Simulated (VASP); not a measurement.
# Driving VASP from ASE on P2W

Do ASE scripts that read P2W from different structure formats give one answer, and do several routes find one equilibrium volume? All runs use PBEsol. Left out of this account: 2 further runs (self-consistent run: it stopped with no message; self-consistent run: a reference on another mesh). The start is a cell from a database of measured crystal structures.

Main program and level: VASP 6.6.1; PBEsol; plane waves and PAW (P, W).

### Step 1. Starting point

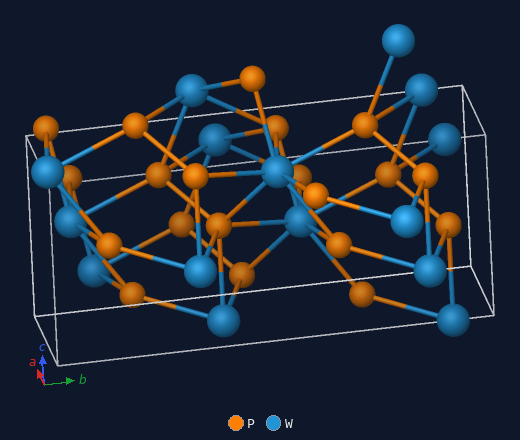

The cell as given, from a free direction (phosphorus orange, tungsten blue). 2×1×1 cells are drawn. This picture shows the conventional cell, with its axes. Some periodic images of atoms are drawn too.

### Step 2. Self-consistent run (PBEsol, through ASE)

A single point through ASE, with the structure read from a POSCAR.

run.py reads:

```python
import numpy as np
from ase.calculators.vasp import Vasp
from ase.io import read
from ase.dft.bandgap import bandgap

atoms = read('structure.vasp')

calc = Vasp(
    xc='pbesol',
    pp='PBE',
    prec='Accurate',
    encut=400,
    ediff=1e-06,
    nelm=100,
    ismear=-1,
    sigma=0.05,
    lreal=False,
    algo='Normal',
    nbands=22,
    lasph=True,
    lorbit=11,
    lwave=False,
    lcharg=False,
    kpar=4,
    isif=2,
    pp_version='64',
    setups={'P': '', 'W': ''},
    kpts=(10, 6, 10),
    gamma=True,
    txt='vasp.out',
)
atoms.calc = calc

print("energy (eV):", round(atoms.get_potential_energy(), 6))
print("Fermi level (eV):", round(calc.get_fermi_level(), 4))
print("forces (eV/A):")
print(np.round(atoms.get_forces(), 4))
print("stress (GPa, Voigt, tension positive):", np.round(atoms.get_stress() * 160.21766, 3))
gap, p1, p2 = bandgap(calc, direct=False)
print("gap on the mesh (eV):", round(gap, 4))
```

structure.vasp reads:

```
P2W
1.0
    3.1649000000      0.0000000000      0.0000000000
    0.0000000000      0.0000000000      4.9732000000
    1.5824500000     -5.5799500000      0.0000000000
P W
4 2
Direct
    0.4299000000      0.1167000000      0.1402000000
    0.5701000000      0.6167000000      0.8598000000
    0.2980000000      0.8003000000      0.4040000000
    0.7020000000      0.3003000000      0.5960000000
    0.0931400000      0.0000000000      0.8137200000
    0.9068600000      0.5000000000      0.1862800000
```

Potentials, in the order of the species: P and W (PBE family, release 64).

Run with:

```bash
export ASE_VASP_COMMAND="mpirun -np 4 vasp_std"
python run.py
```

The program printed:

```text
energy (eV): -53.661771
Fermi level (eV): 9.1341
forces (eV/A):
[[-0.      0.1001  0.1293]
 [ 0.     -0.1001  0.1293]
 [ 0.     -0.1375 -0.1141]
 [-0.      0.1375 -0.1141]
 [ 0.      0.0194 -0.0152]
 [ 0.     -0.0194 -0.0152]]
stress (GPa, Voigt, tension positive): [ 2.84   1.937  2.274 -0.    -0.    -0.   ]
gap on the mesh (eV): 0.0
```

It took 23 s on 4 MPI ranks of AMD EPYC 9R45, shared host; peak memory 1 GiB.

Lines that name or quote the potential files are left out of all logs, and their timing lines are given in words.

The INCAR that ASE wrote:

```
ENCUT = 400.000000
SIGMA = 0.050000
EDIFF = 1.00e-06
ALGO = Normal
GGA = PS
PREC = Accurate
ISIF = 2
ISMEAR = -1
KPAR = 4
LORBIT = 11
NBANDS = 22
NELM = 100
LASPH = .TRUE.
LCHARG = .FALSE.
LWAVE = .FALSE.
LREAL = .FALSE.
```

ASE turned this into the KPOINTS:

```
KPOINTS created by Atomic Simulation Environment
0
Gamma
10 6 10
0 0 0
```

VASP's own log, vasp.out:

```text
[banner, memory and clock lines left out]
running    4 mpi-ranks, on    1 nodes
 distrk:  each k-point on    1 cores,    4 groups
 distr:  one band on    1 cores,    1 groups

 POSCAR found type information on POSCAR P W
 POSCAR found :  2 types and       6 ions
|                                                                             |
|               ----> ADVICE to this user running VASP <----                  |
|                                                                             |
|     You enforced a specific xc type in the INCAR file but a different       |
|     [... a line on the potential file left out ...]
|     I HOPE YOU KNOW WHAT YOU ARE DOING!                                     |
|                                                                             |

 LDA part: xc-table for (Slater+PW92), standard interpolation
 POSCAR, INCAR and KPOINTS ok, starting setup
 FFT: planning ... GRIDC
 FFT: planning ... GRID_SOFT
 FFT: planning ... GRID
 WAVECAR not read
 entering main loop
       N       E                     dE             d eps       ncg     rms          rms(c)
DAV:   1     0.904750354765E+02    0.90475E+02   -0.11907E+04  5456   0.104E+03
DAV:   2    -0.475024491305E+02   -0.13798E+03   -0.12961E+03  7190   0.235E+02
DAV:   3    -0.554189505252E+02   -0.79165E+01   -0.76572E+01  7504   0.509E+01
DAV:   4    -0.555888638328E+02   -0.16991E+00   -0.16877E+00  7416   0.810E+00
DAV:   5    -0.555928180526E+02   -0.39542E-02   -0.39502E-02  7398   0.108E+00    0.371E+01
DAV:   6    -0.539892326367E+02    0.16036E+01   -0.72815E+00  8388   0.133E+01    0.153E+01
DAV:   7    -0.537471756656E+02    0.24206E+00   -0.13181E+00  7298   0.687E+00    0.917E+00
DAV:   8    -0.536679997330E+02    0.79176E-01   -0.23032E-01  7712   0.307E+00    0.675E-01
DAV:   9    -0.536672946140E+02    0.70512E-03   -0.17683E-02  7164   0.761E-01    0.492E-01
DAV:  10    -0.536671167323E+02    0.17788E-03   -0.16053E-03  7068   0.237E-01    0.233E-01
DAV:  11    -0.536670724242E+02    0.44308E-04   -0.36299E-04  7414   0.109E-01    0.671E-02
DAV:  12    -0.536670759326E+02   -0.35083E-05   -0.63408E-05  7068   0.532E-02    0.181E-02
DAV:  13    -0.536670741699E+02    0.17626E-05   -0.47528E-06  6756   0.127E-02    0.854E-03
DAV:  14    -0.536670736224E+02    0.54758E-06   -0.13546E-06  4776   0.741E-03
   1 F= -.53667074E+02 E0= -.53661771E+02  d E =-.106062E-01
```

From OUTCAR (step 2):

```text
ion  position               nearest neighbor table
   1  0.430  0.117  0.140-   3 2.15   5 2.48   5 2.48   6 2.49   6 2.49   2 2.94   2 2.94
   2  0.570  0.617  0.860-   4 2.15   6 2.48   6 2.48   5 2.49   5 2.49   1 2.94   1 2.94
   3  0.298  0.800  0.404-   1 2.15   6 2.49   6 2.49   5 2.49
   4  0.702  0.300  0.596-   2 2.15   5 2.49   5 2.49   6 2.49
   5  0.093  0.000  0.814-   1 2.48   1 2.48   2 2.49   2 2.49   4 2.49   4 2.49   3 2.49   6 3.24
                             6 3.24
   6  0.907  0.500  0.186-   2 2.48   2 2.48   1 2.49   1 2.49   3 2.49   3 2.49   4 2.49   5 3.24
                             5 3.24

  LATTYP: Found a base centered orthorhombic cell.
 ALAT       =     3.1649000000
 B/A-ratio  =     3.5261461658
 C/A-ratio  =     1.5713608645

 Subroutine GETGRP returns: Found  4 space group operations
 (whereof  2 operations were pure point group operations)

The static configuration has the point symmetry C_1h.
 The point group associated with its full space group is C_2v.

 Found    124 irreducible k-points:

   k-points           NKPTS =    124   k-points in BZ     NKDIM =    124   number of bands    NBANDS=     22

   dimension x,y,z NGX =    24 NGY =   32 NGZ =   40
   dimension x,y,z NGXF=    48 NGYF=   64 NGZF=   80

   ENCUT  =  400.0 eV  29.40 Ry    5.42 a.u.   5.16  8.11  9.46*2*pi/ulx,y,z

   NELECT =      32.0000    total number of electrons

 k-points in reciprocal lattice and weights: KPOINTS created by Atomic Simulation Env
   0.00000000  0.00000000  0.00000000       0.002
   0.10000000  0.00000000  0.00000000       0.007
   0.20000000  0.00000000  0.00000000       0.007
   0.30000000  0.00000000  0.00000000       0.007
   0.40000000  0.00000000 -0.00000000       0.007
   0.50000000  0.00000000  0.00000000       0.003
   0.00000000  0.16666667  0.00000000       0.003
   0.10000000  0.16666667  0.00000000       0.013
   0.20000000  0.16666667  0.00000000       0.013
[...]
0.00000000  0.33333333  0.50000000       0.003
   0.00000000  0.50000000  0.50000000       0.002

 average (electrostatic) potential at core
       1 -80.1105       2 -80.1105       3 -79.8177       4 -79.8177       5 -36.2426
       6 -36.2426

 E-fermi :   9.1341

 k-point     1 :       0.0000    0.0000    0.0000
  band No.  band energies     occupation
    ...
     12       6.5938      2.00000
     13       6.9728      2.00000
     14       7.5755      2.00000
     15       7.9101      2.00000
     16       8.2040      2.00000
     17       9.3964      0.01050
     18      10.4414      0.00000
     19      10.4559      0.00000
     20      11.1137      0.00000
     21      11.9422      0.00000
    ...

 k-point     2 :       0.1000    0.0000    0.0000
  band No.  band energies     occupation
    ...
     12       6.5892      2.00000
     13       6.8507      2.00000
     14       7.5071      2.00000
     15       8.0639      2.00000
     16       8.4545      2.00000
     17       9.7757      0.00001
     18      10.2032      0.00000
     19      10.8039      0.00000
     20      11.2101      0.00000
     21      11.8474      0.00000
    ...

 k-point     3 :       0.2000    0.0000    0.0000
  band No.  band energies     occupation
    ...
     12       6.3079      2.00000
     13       6.5639      2.00000
     14       7.1273      2.00000
     15       8.1842      2.00000
     16       8.9094      1.97789
     17       9.9066      0.00000
     18      10.1374      0.00000
     19      11.2174      0.00000
     20      11.4799      0.00000
     21      12.1381      0.00000
    ...

  Total       -1.5567552     -1.0617784     -1.2464112      0.0000000      0.0000000      0.0000000
  in kB      -28.3991077    -19.3694920    -22.7376565      0.0000000      0.0000000      0.0000000
  external PRESSURE =     -23.5020854 kB  Pullay stress =       0.0000000 kB

  energy-cutoff  :      400.00
  volume of cell :       87.83
      direct lattice vectors                 reciprocal lattice vectors
     3.164900000  0.000000000  0.000000000     0.315965749  0.089606538  0.000000000
     0.000000000  0.000000000  4.973200000     0.000000000  0.000000000  0.201077777
     1.582450000 -5.579950000  0.000000000     0.000000000 -0.179213075  0.000000000

 POSITION                                       TOTAL-FORCE (eV/Angst)
 -----------------------------------------------------------------------------------
      1.58245     -0.78231      0.58037        -0.000000      0.100128      0.129296
      3.16490     -4.79764      3.06697         0.000000     -0.100128      0.129296
      1.58245     -2.25430      3.98005         0.000000     -0.137467     -0.114080
      3.16490     -3.32565      1.49345        -0.000000      0.137467     -0.114080
      1.58245     -4.54052      0.00000         0.000000      0.019388     -0.015216
      3.16490     -1.03943      2.48660         0.000000     -0.019388     -0.015216
 -----------------------------------------------------------------------------------
    total drift:                               -0.000001      0.000002     -0.000194

  FREE ENERGIE OF THE ION-ELECTRON SYSTEM (eV)
  ---------------------------------------------------
  free  energy   TOTEN  =       -53.6670736224 eV

  energy  without entropy=      -53.6564674225  energy(sigma->0) =      -53.66177052

 total charge
# of ion       s       p       d       tot
------------------------------------------
    1        1.021   1.461   0.000   2.482
    2        1.021   1.461   0.000   2.482
    3        1.029   1.450   0.000   2.479
    4        1.029   1.450   0.000   2.479
    5        0.556   0.672   4.435   5.663
    6        0.556   0.672   4.435   5.663
--------------------------------------------------
tot          5.214   7.166   8.870  21.250

[... 3 further parts left out ...]
```

The PAW data sets were made with PBE, which is usual practice but a small mismatch for other functionals. At this level the cell is under a tension of 2.4 GPa, so at these settings it is away from equilibrium. The data set W keeps the semicore shell frozen, which is cheaper and a little less accurate.

This step gave:

```yaml
scf_cycles: 14
electrons: 32
bands: 22
irreducible_k_points: 124
symmetry_operations: 4
free_energy_toten: -53.6671 eV
energy_at_zero_smearing: -53.6618 eV
fermi_energy: 9.134 eV
pressure: -2.350 GPa
metallic: yes
```

Force by atom:

| atom | x (eV/Å) | y (eV/Å) | z (eV/Å) | size |
| --- | --- | --- | --- | --- |
| P1 | 0.000 | 0.100 | 0.129 | 0.164 |
| P2 | 0.000 | -0.100 | 0.129 | 0.164 |
| P3 | 0.000 | -0.137 | -0.114 | 0.179 |
| P4 | 0.000 | 0.137 | -0.114 | 0.179 |
| W5 | 0.000 | 0.019 | -0.015 | 0.025 |
| W6 | 0.000 | -0.019 | -0.015 | 0.025 |

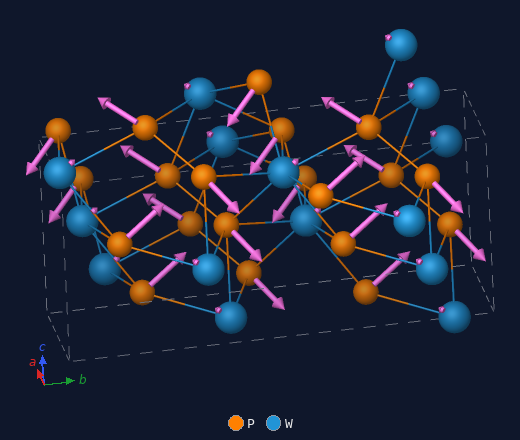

Force as arrows, the longest 0.179 eV/Å. 2×1×1 conventional cells are drawn. Some periodic images of atoms are drawn too.

The pressure is -2.35 GPa and the largest force 0.179 eV/Å, so the cell is not at a minimum at these settings.

(Continued in part 2 of 4.)

[Lines on the potential files, build, host, timing and source positions are cut from VASP's logs without a mark.]

[Logs are printed without paths, hosts, clocks, repeated set-up lines and the standing remarks that a program may print on its own settings, such as how far it seeks lower states.]

[Hosts, paths, dates, database ids (printed as entryN), source tags and the programs' standing remarks are cut or masked in the printed files.]

[A measured line is paired with the nearest computed mode of its activity, which favours agreement.]

[In band tables of VASP the shares of atoms and orbitals are scaled to a sum of 1 inside the atoms' spheres.]
